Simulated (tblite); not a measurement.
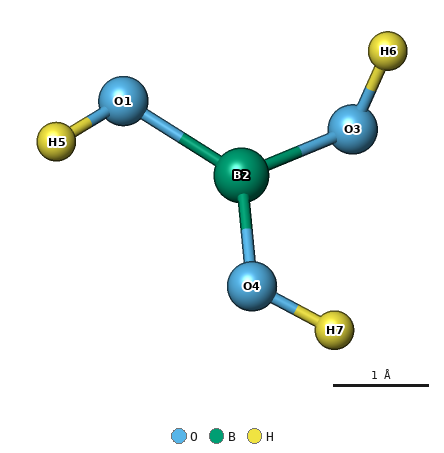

The starting structure (ball-and-stick view, seen at a tilt; atoms are numbered from 1 in the order of the input). Bond lengths as drawn: B–O 1.45 to 1.47 Å and H–O 0.98 Å.

# Geometry relaxation, with input and output: BH3O3

- system: BH3O3, SMILES OB(O)O
- method: GFN2-xTB geometry optimisation, gas phase (tblite 0.8.0)

Log:
```
step      E/eV     max force
  0    -409.68193    3.218
  1    -410.02217    2.122
  2    -410.23112    1.523
  3    -410.27655    0.507
  4    -410.28902    0.388
  5    -410.34530    0.833
  6    -410.37333    0.877
  7    -410.41562    0.947
  8    -410.46193    0.787
  9    -410.51475    0.716
 10    -410.54479    0.916
 11    -410.52740    2.110
 12    -410.57722    0.549
 13    -410.58797    0.380
 14    -410.61900    0.418
 15    -410.62878    0.336
 16    -410.63238    0.138
 17    -410.63362    0.114
 18    -410.63458    0.108
 19    -410.63550    0.080
 20    -410.63622    0.132
 21    -410.63693    0.109
 22    -410.63781    0.079
 23    -410.63844    0.057
 24    -410.63871    0.037
 25    -410.63879    0.022
 26    -410.63882    0.019
 27    -410.63885    0.012
 28    -410.63886    0.006
```

Trajectory as extended XYZ (Å, eV, eV/Å), 29 frames, from step=0 to step=28:
```
7
Properties=species:S:1:pos:R:3:forces:R:3 step=0 energy=-409.68193
O     1.4035    0.4847    0.4898   -2.7130  -1.6640  -0.4780
B     0.0217    0.0488    0.2494    0.5360   0.1440  -0.6250
O    -1.0501    1.0541    0.1375    1.9240  -1.5380  -0.7630
O    -0.2574   -1.3533   -0.0174   -0.3700   2.5380   0.6320
H     2.0189   -0.2696    0.5563   -0.6170   0.5800  -0.0810
H    -0.9529    1.6099   -0.6641    0.0860  -0.4770   1.1000
H    -1.2101   -1.5533   -0.1670    1.1540   0.4170   0.2150
7
Properties=species:S:1:pos:R:3:forces:R:3 step=1 energy=-410.02217
O     1.3647    0.4609    0.4830   -1.7990  -1.0760  -0.3330
B     0.0294    0.0509    0.2404    0.1560   0.0660  -0.5890
O    -1.0226    1.0321    0.1266    1.3170  -1.2980  -0.3150
O    -0.2627   -1.3171   -0.0084    0.0800   1.6700   0.5340
H     2.0101   -0.2613    0.5552   -0.5860   0.3910  -0.0750
H    -0.9516    1.6031   -0.6484    0.1830  -0.1610   0.6250
H    -1.1936   -1.5474   -0.1639    0.6490   0.4070   0.1530
7
Properties=species:S:1:pos:R:3:forces:R:3 step=2 energy=-410.23112
O     1.2825    0.4117    0.4678    1.4200   0.4960   0.2410
B     0.0371    0.0540    0.2140   -0.7330  -0.1730  -0.4340
O    -0.9626    0.9736    0.1117   -0.6090   0.5310  -0.4230
O    -0.2600   -1.2407    0.0157   -0.1520  -1.2920   0.0610
H     1.9838   -0.2434    0.5518   -0.4760   0.0610  -0.0520
H    -0.9436    1.5953   -0.6196    0.2290  -0.0240   0.4950
H    -1.1636   -1.5291   -0.1570    0.3210   0.4020   0.1120
7
Properties=species:S:1:pos:R:3:forces:R:3 step=3 energy=-410.27655
O     1.3095    0.4243    0.4726   -0.4000   0.2930  -0.1080
B     0.0285    0.0517    0.2138    0.0460  -0.0720  -0.2930
O    -0.9780    0.9880    0.1097   -0.0690  -0.3760  -0.0220
O    -0.2620   -1.2656    0.0126    0.3510  -0.1330   0.2630
H     1.9831   -0.2456    0.5518   -0.1340  -0.2340  -0.0130
H    -0.9426    1.5962   -0.6190    0.2350   0.2830   0.1330
H    -1.1650   -1.5279   -0.1569   -0.0300   0.2400   0.0410
7
Properties=species:S:1:pos:R:3:forces:R:3 step=4 energy=-410.28902
O     1.3050    0.4278    0.4713   -0.1450   0.1230  -0.0930
B     0.0280    0.0505    0.2084    0.0690  -0.0800  -0.2200
O    -0.9786    0.9828    0.1080   -0.1410  -0.2840  -0.1270
O    -0.2578   -1.2679    0.0167    0.2370  -0.1730   0.2190
H     1.9798   -0.2481    0.5515   -0.2840  -0.0560  -0.0300
H    -0.9389    1.5996   -0.6154    0.2260   0.2440   0.1990
H    -1.1638   -1.5236   -0.1560    0.0370   0.2260   0.0530
7
Properties=species:S:1:pos:R:3:forces:R:3 step=5 energy=-410.34530
O     1.2809    0.4451    0.4605    0.6090  -0.2080  -0.1160
B     0.0269    0.0402    0.1695    0.2070  -0.1320   0.2770
O    -0.9874    0.9437    0.0875   -0.4740   0.1410  -0.6700
O    -0.2300   -1.2879    0.0487   -0.3010  -0.2200  -0.0420
H     1.9424   -0.2570    0.5474   -0.4480   0.3370  -0.0420
H    -0.9088    1.6256   -0.5816    0.1570   0.0710   0.4860
H    -1.1505   -1.4884   -0.1474    0.2500   0.0110   0.1060
7
Properties=species:S:1:pos:R:3:forces:R:3 step=6 energy=-410.37333
O     1.2714    0.4566    0.4515    0.7490  -0.2960  -0.1540
B     0.0296    0.0317    0.1497    0.0460  -0.0520   0.4730
O    -1.0002    0.9206    0.0657   -0.3710   0.0690  -0.7910
O    -0.2156   -1.3034    0.0680   -0.4020  -0.0250  -0.1370
H     1.9160   -0.2612    0.5447   -0.3510   0.4190  -0.0220
H    -0.8875    1.6439   -0.5544    0.1190   0.0520   0.5170
H    -1.1401   -1.4670   -0.1407    0.2110  -0.1650   0.1140
7
Properties=species:S:1:pos:R:3:forces:R:3 step=7 energy=-410.41562
O     1.2641    0.4711    0.4341    0.5230  -0.1520  -0.2250
B     0.0325    0.0192    0.1290   -0.1670   0.1180   0.6060
O    -1.0220    0.8830    0.0204   -0.0570   0.1330  -0.9360
O    -0.1992   -1.3222    0.0948   -0.3480   0.2090  -0.1950
H     1.8749   -0.2633    0.5409    0.0390   0.2440   0.0440
H    -0.8538    1.6731   -0.5058    0.0150  -0.1380   0.6160
H    -1.1230   -1.4396   -0.1288   -0.0050  -0.4140   0.0900
7
Properties=species:S:1:pos:R:3:forces:R:3 step=8 energy=-410.46193
O     1.2645    0.4813    0.4149    0.1140   0.0700  -0.2400
B     0.0334    0.0116    0.1257   -0.3970   0.3180   0.4400
O    -1.0403    0.8556   -0.0338    0.3230  -0.0210  -0.7170
O    -0.1922   -1.3313    0.1121   -0.1030   0.3140  -0.1120
H     1.8459   -0.2624    0.5390    0.4110  -0.0230   0.1120
H    -0.8269    1.6935   -0.4556   -0.0440  -0.1090   0.4960
H    -1.1107   -1.4271   -0.1178   -0.3050  -0.5480   0.0210
7
Properties=species:S:1:pos:R:3:forces:R:3 step=9 energy=-410.51475
O     1.2717    0.4873    0.3944   -0.3700   0.2520  -0.1810
B     0.0280    0.0127    0.1388   -0.3620   0.3690   0.0290
O    -1.0493    0.8372   -0.0940    0.4730  -0.2890  -0.2820
O    -0.1936   -1.3294    0.1199    0.1080   0.2600   0.0670
H     1.8334   -0.2593    0.5403    0.6310  -0.2560   0.1510
H    -0.8087    1.7057   -0.4060   -0.0140   0.2050   0.2570
H    -1.1077   -1.4330   -0.1089   -0.4660  -0.5410  -0.0420
7
Properties=species:S:1:pos:R:3:forces:R:3 step=10 energy=-410.54479
O     1.2732    0.4951    0.3720   -0.4510   0.0830  -0.0240
B     0.0184    0.0184    0.1472   -0.0950   0.1010  -0.3040
O    -1.0521    0.8123   -0.1572    0.6250   0.6480  -0.1700
O    -0.1933   -1.3262    0.1313   -0.0610   0.1550   0.1330
H     1.8259   -0.2581    0.5433    0.5110  -0.0870   0.1080
H    -0.7891    1.7240   -0.3517   -0.2820  -0.4130   0.2660
H    -1.1094   -1.4443   -0.1003   -0.2470  -0.4860  -0.0090
7
Properties=species:S:1:pos:R:3:forces:R:3 step=11 energy=-410.52740
O     1.2823    0.4850    0.3646   -0.3010  -0.0220   0.2270
B     0.0061    0.0385    0.1777    0.2830  -0.2530  -0.7750
O    -1.0273    0.8327   -0.1860   -0.4450  -1.4890   0.4110
O    -0.2160   -1.3000    0.1161   -0.2190  -0.3270   0.3140
H     1.8652   -0.2511    0.5521    0.0880   0.1190  -0.0140
H    -0.8061    1.7106   -0.3370    0.4260   2.0560  -0.2170
H    -1.1305   -1.4945   -0.1029    0.1690  -0.0840   0.0530
7
Properties=species:S:1:pos:R:3:forces:R:3 step=12 energy=-410.57722
O     1.2717    0.4902    0.3641   -0.1360  -0.0290   0.1520
B     0.0107    0.0285    0.1546    0.1360  -0.2120  -0.4880
O    -1.0353    0.8157   -0.1879    0.0610   0.3540   0.0120
O    -0.2072   -1.3122    0.1308   -0.0770  -0.1670   0.2150
H     1.8463   -0.2524    0.5490    0.1870   0.1360   0.0180
H    -0.7932    1.7275   -0.3273   -0.0800   0.2000   0.0800
H    -1.1195   -1.4760   -0.0986   -0.0900  -0.2810   0.0110
7
Properties=species:S:1:pos:R:3:forces:R:3 step=13 energy=-410.58797
O     1.2689    0.4901    0.3680   -0.0510  -0.0780   0.1080
B     0.0130    0.0245    0.1445    0.0410  -0.1270  -0.3560
O    -1.0347    0.8200   -0.1832    0.1030   0.2810  -0.0380
O    -0.2075   -1.3162    0.1345   -0.1550  -0.1180   0.1290
H     1.8489   -0.2507    0.5490    0.1490   0.1740   0.0170
H    -0.7944    1.7322   -0.3293   -0.0640   0.1410   0.1030
H    -1.1206   -1.4787   -0.0988   -0.0230  -0.2740   0.0380
7
Properties=species:S:1:pos:R:3:forces:R:3 step=14 energy=-410.61900
O     1.2588    0.4860    0.3729    0.1800  -0.1720   0.0100
B     0.0147    0.0149    0.1092   -0.1000  -0.0440   0.0010
O    -1.0232    0.8328   -0.2027    0.1140   0.3790  -0.1330
O    -0.2212   -1.3240    0.1523   -0.1930  -0.0580  -0.0800
H     1.8683   -0.2360    0.5527   -0.0550   0.2590   0.0000
H    -0.7955    1.7609   -0.3055   -0.0420  -0.2170   0.1140
H    -1.1283   -1.5133   -0.0944    0.0960  -0.1470   0.0870
7
Properties=species:S:1:pos:R:3:forces:R:3 step=15 energy=-410.62878
O     1.2566    0.4815    0.3725    0.1190  -0.1140  -0.0350
B     0.0125    0.0118    0.0962   -0.0950  -0.0230   0.0820
O    -1.0144    0.8418   -0.2233    0.0800   0.3130  -0.0910
O    -0.2334   -1.3251    0.1592   -0.1040  -0.0540  -0.1120
H     1.8819   -0.2243    0.5560   -0.1020   0.1840   0.0030
H    -0.7960    1.7759   -0.2857    0.0090  -0.2610   0.0720
H    -1.1337   -1.5403   -0.0904    0.0930  -0.0450   0.0810
7
Properties=species:S:1:pos:R:3:forces:R:3 step=16 energy=-410.63238
O     1.2569    0.4785    0.3703   -0.0110  -0.0140  -0.0510
B     0.0098    0.0114    0.0949   -0.0640  -0.0170   0.0430
O    -1.0096    0.8475   -0.2356    0.0380   0.1230  -0.0300
O    -0.2404   -1.3247    0.1596    0.0150  -0.0440  -0.0710
H     1.8880   -0.2173    0.5580   -0.0620   0.0730   0.0180
H    -0.7953    1.7801   -0.2753    0.0650  -0.1150   0.0390
H    -1.1358   -1.5543   -0.0874    0.0190  -0.0060   0.0510
7
Properties=species:S:1:pos:R:3:forces:R:3 step=17 energy=-410.63362
O     1.2561    0.4782    0.3666   -0.0700   0.0270  -0.0390
B     0.0073    0.0111    0.0955   -0.0340  -0.0210  -0.0130
O    -1.0076    0.8491   -0.2457    0.0360   0.0900   0.0210
O    -0.2421   -1.3251    0.1598    0.0350  -0.0370  -0.0480
H     1.8881   -0.2138    0.5593   -0.0370   0.0290   0.0240
H    -0.7919    1.7815   -0.2662    0.0670  -0.0910   0.0140
H    -1.1363   -1.5598   -0.0847    0.0020   0.0040   0.0400
7
Properties=species:S:1:pos:R:3:forces:R:3 step=18 energy=-410.63458
O     1.2538    0.4785    0.3634   -0.0880   0.0560  -0.0280
B     0.0048    0.0102    0.0950   -0.0010  -0.0200  -0.0400
O    -1.0059    0.8511   -0.2508   -0.0100  -0.0330   0.0430
O    -0.2419   -1.3265    0.1590    0.0660  -0.0050  -0.0270
H     1.8860   -0.2108    0.5604   -0.0090  -0.0030   0.0290
H    -0.7876    1.7805   -0.2606    0.0900   0.0210   0.0010
H    -1.1357   -1.5617   -0.0819   -0.0480  -0.0150   0.0220
7
Properties=species:S:1:pos:R:3:forces:R:3 step=19 energy=-410.63550
O     1.2496    0.4802    0.3588   -0.0580   0.0510  -0.0060
B     0.0021    0.0081    0.0923    0.0220  -0.0050  -0.0560
O    -1.0047    0.8522   -0.2582   -0.0220  -0.0370   0.0670
O    -0.2399   -1.3290    0.1591    0.0180   0.0110  -0.0340
H     1.8819   -0.2073    0.5619    0.0000  -0.0010   0.0260
H    -0.7801    1.7804   -0.2516    0.0760   0.0100  -0.0180
H    -1.1353   -1.5635   -0.0778   -0.0360  -0.0290   0.0210
7
Properties=species:S:1:pos:R:3:forces:R:3 step=20 energy=-410.63622
O     1.2457    0.4820    0.3566   -0.0090   0.0350   0.0040
B     0.0009    0.0063    0.0891    0.0230   0.0120  -0.0360
O    -1.0045    0.8533   -0.2579   -0.0560  -0.1070   0.0550
O    -0.2376   -1.3312    0.1574   -0.0110   0.0300  -0.0430
H     1.8778   -0.2048    0.5632    0.0070   0.0100   0.0230
H    -0.7738    1.7788   -0.2491    0.0810   0.0690  -0.0200
H    -1.1349   -1.5631   -0.0748   -0.0370  -0.0480   0.0180
7
Properties=species:S:1:pos:R:3:forces:R:3 step=21 energy=-410.63693
O     1.2425    0.4843    0.3549    0.0360   0.0050   0.0090
B     0.0002    0.0047    0.0853    0.0080   0.0220  -0.0100
O    -1.0053    0.8536   -0.2563   -0.0540  -0.0850   0.0400
O    -0.2360   -1.3330    0.1550   -0.0400   0.0330  -0.0530
H     1.8745   -0.2022    0.5648    0.0060   0.0290   0.0160
H    -0.7669    1.7778   -0.2474    0.0610   0.0490  -0.0220
H    -1.1354   -1.5639   -0.0718   -0.0180  -0.0530   0.0180
7
Properties=species:S:1:pos:R:3:forces:R:3 step=22 energy=-410.63781
O     1.2396    0.4870    0.3539    0.0580  -0.0240   0.0040
B    -0.0003    0.0034    0.0813   -0.0140   0.0280   0.0260
O    -1.0073    0.8542   -0.2507   -0.0420  -0.0580   0.0120
O    -0.2351   -1.3343    0.1494   -0.0560   0.0200  -0.0520
H     1.8718   -0.1985    0.5673    0.0090   0.0380   0.0100
H    -0.7581    1.7760   -0.2485    0.0350   0.0380  -0.0160
H    -1.1370   -1.5665   -0.0681    0.0090  -0.0410   0.0160
7
Properties=species:S:1:pos:R:3:forces:R:3 step=23 energy=-410.63844
O     1.2385    0.4886    0.3533    0.0420  -0.0380  -0.0030
B    -0.0009    0.0032    0.0794   -0.0280   0.0130   0.0390
O    -1.0091    0.8549   -0.2460   -0.0170  -0.0090  -0.0050
O    -0.2361   -1.3345    0.1434   -0.0330   0.0030  -0.0340
H     1.8718   -0.1949    0.5698    0.0100   0.0330   0.0040
H    -0.7515    1.7751   -0.2501    0.0080   0.0150  -0.0100
H    -1.1391   -1.5713   -0.0652    0.0190  -0.0170   0.0090
7
Properties=species:S:1:pos:R:3:forces:R:3 step=24 energy=-410.63871
O     1.2390    0.4885    0.3532    0.0040  -0.0270  -0.0080
B    -0.0015    0.0037    0.0800   -0.0230  -0.0020   0.0290
O    -1.0099    0.8557   -0.2439   -0.0060   0.0040  -0.0060
O    -0.2378   -1.3340    0.1397   -0.0050  -0.0110  -0.0120
H     1.8736   -0.1927    0.5712    0.0130   0.0150   0.0030
H    -0.7492    1.7752   -0.2516    0.0010   0.0180  -0.0070
H    -1.1405   -1.5752   -0.0641    0.0160   0.0030   0.0020
7
Properties=species:S:1:pos:R:3:forces:R:3 step=25 energy=-410.63879
O     1.2393    0.4878    0.3530   -0.0130  -0.0150  -0.0070
B    -0.0021    0.0039    0.0811   -0.0150  -0.0080   0.0140
O    -1.0099    0.8562   -0.2439   -0.0030   0.0020   0.0000
O    -0.2386   -1.3338    0.1387    0.0120  -0.0100   0.0000
H     1.8750   -0.1920    0.5715    0.0110   0.0050   0.0020
H    -0.7492    1.7756   -0.2520    0.0020   0.0190  -0.0060
H    -1.1409   -1.5767   -0.0640    0.0050   0.0070  -0.0030
7
Properties=species:S:1:pos:R:3:forces:R:3 step=26 energy=-410.63882
O     1.2393    0.4872    0.3529   -0.0180  -0.0050  -0.0050
B    -0.0026    0.0039    0.0819   -0.0070  -0.0070   0.0050
O    -1.0100    0.8567   -0.2437   -0.0020  -0.0020   0.0040
O    -0.2387   -1.3339    0.1382    0.0120  -0.0090   0.0040
H     1.8758   -0.1916    0.5717    0.0090  -0.0010   0.0010
H    -0.7494    1.7761   -0.2524    0.0040   0.0170  -0.0050
H    -1.1409   -1.5771   -0.0640    0.0010   0.0070  -0.0040
7
Properties=species:S:1:pos:R:3:forces:R:3 step=27 energy=-410.63885
O     1.2390    0.4866    0.3528   -0.0120   0.0030  -0.0020
B    -0.0031    0.0036    0.0825   -0.0010  -0.0050  -0.0010
O    -1.0102    0.8571   -0.2431    0.0000  -0.0040   0.0050
O    -0.2385   -1.3344    0.1378    0.0080  -0.0030   0.0060
H     1.8764   -0.1913    0.5719    0.0030  -0.0020   0.0000
H    -0.7493    1.7766   -0.2532    0.0040   0.0080  -0.0030
H    -1.1408   -1.5771   -0.0641   -0.0030   0.0020  -0.0050
7
Properties=species:S:1:pos:R:3:forces:R:3 step=28 energy=-410.63886
O     1.2387    0.4865    0.3528   -0.0040   0.0040  -0.0010
B    -0.0033    0.0034    0.0826    0.0010  -0.0010   0.0000
O    -1.0103    0.8572   -0.2424    0.0010  -0.0020   0.0030
O    -0.2382   -1.3347    0.1376    0.0000  -0.0010   0.0040
H     1.8765   -0.1911    0.5719    0.0010   0.0000  -0.0020
H    -0.7491    1.7767   -0.2538    0.0030   0.0020  -0.0010
H    -1.1407   -1.5768   -0.0642   -0.0010   0.0000  -0.0040
```

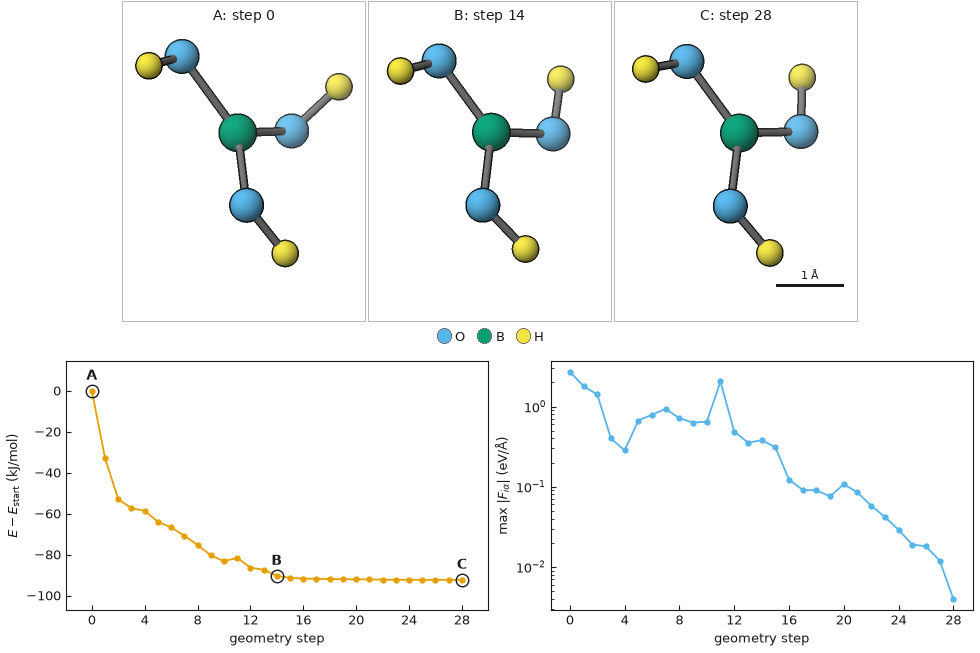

Frames of the relaxation (ball-and-stick view, seen at a tilt) above the curves, on which the letters mark them (steps are counted from 0).

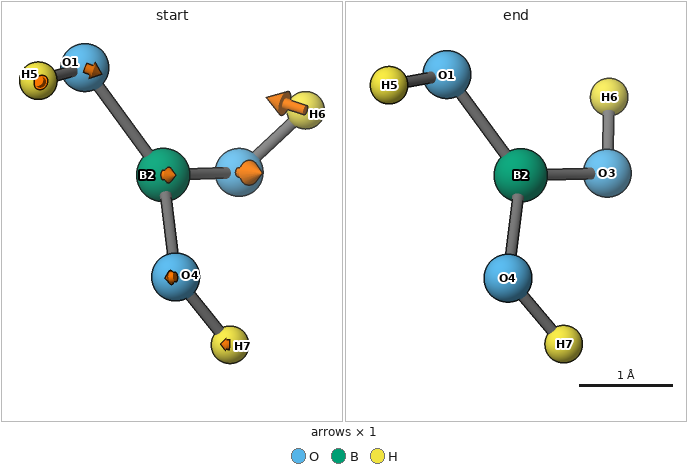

Before (left) and after (right) the relaxation, at one scale (ball-and-stick view, seen at a tilt). The orange arrows give the displacements, at true length. The largest move after the best rigid fit is that of H6, 0.50 Å. By element the largest moves are H 0.50 Å, O 0.42 Å, B 0.17 Å. Among the contacts that change: B2–O3 1.474 → 1.360 Å, B2–O4 1.454 → 1.360 Å, O1–H5 0.976 → 0.956 Å. The energy falls by 92.3 kJ/mol in 28 geometry steps. Largest force component: 2.7 eV/Å at the start, 0.004 eV/Å at the end. (Atoms are counted from 1 in the order of the input.)

This output came from the following input.

Input file:
```
{"job": {"kind": "relax", "xc": "GFN2-xTB", "basis": "xTB"}, "charge": 0, "multiplicity": 1}
O      1.403489     0.484667     0.489800
B      0.021714     0.048799     0.249377
O     -1.050101     1.054104     0.137509
O     -0.257422    -1.353348    -0.017380
H      2.018880    -0.269565     0.556347
H     -0.952877     1.609887    -0.664119
H     -1.210081    -1.553327    -0.166996
```

The first line tells a small driver script what to run in tblite; the rest is the geometry in Å.

Command:
```bash
OMP_NUM_THREADS=1 python <driver script> task.json out
```

Results in brief:

```tsv
quantity	value
outcome	converged
total energy	−410.6389 eV
hardware	1 CPU thread, shared host
peak memory	0.18 GiB
```

The GFN2-xTB geometry optimisation behind this (7 atoms in its input) needed 0.36 s of wall time on one thread of Arm Neoverse V1. The machine was shared with other jobs.
